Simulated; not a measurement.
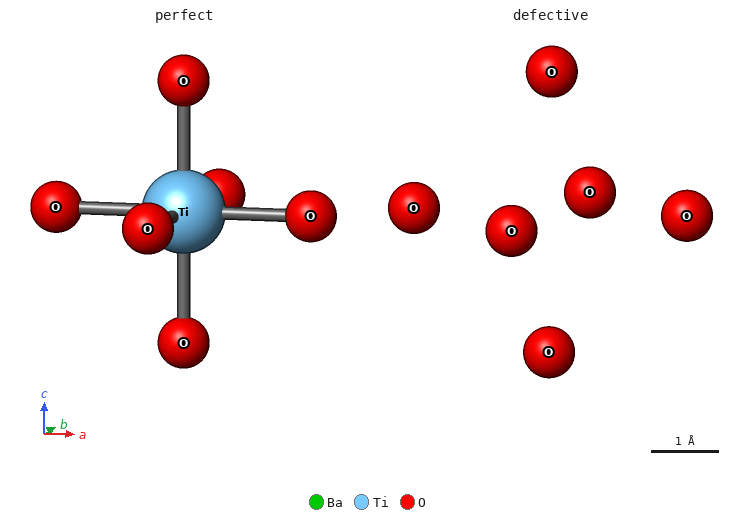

Left: perfect BaTiO3. Right: the same region with one point defect, after relaxing the atoms in a supercell of 40 sites. A ball-and-stick model of the atoms within 3.3 Å of one point, seen slightly off an axis.

Computed with an electronic-structure code, DFT, PBEsol, PAW, plane waves. (plane-wave cutoff 420 eV; k-point mesh 1 × 1 × 1; mesh shifted by (0.25, 0.25, 0.25); collinear spin) Fermi-Dirac smearing of 0.01 eV. A uniform background neutralises the charged cell. The axes drawn are those of the host's conventional cell.

Q: Which defect is it?

A: A titanium atom is taken out (a vacancy).

The charge state of the cell is −2.

Q: What does the relaxation do around it?

A: Around the empty Ti site the host had 6 O at 1.99 Å; after relaxation the nearest atoms are 6 O at 2.12 to 2.13 Å. Of the host's atoms, an oxygen atom moves furthest from its site, by 0.15 Å. The cell's net moment is 2.00 μB.

Limits of the set-up: the periodic images lie only 7.9 Å apart, so the values are limited by the cell's size; the cell is charged, on a uniform background, and energies carry no finite-size correction.

Cost: the PBEsol relaxation behind this (39 atoms in its input) took 10 s (wall time) on one NVIDIA GB300 GPU, with 8 threads of Arm Neoverse V2. Command: `dft run in.yaml --threads 8 --pin off --max-ram 118750MiB --runs-dir r --events-out ev --progress --plain --backend cuda --devices 0,`. The machine was shared, and the program was a development build.
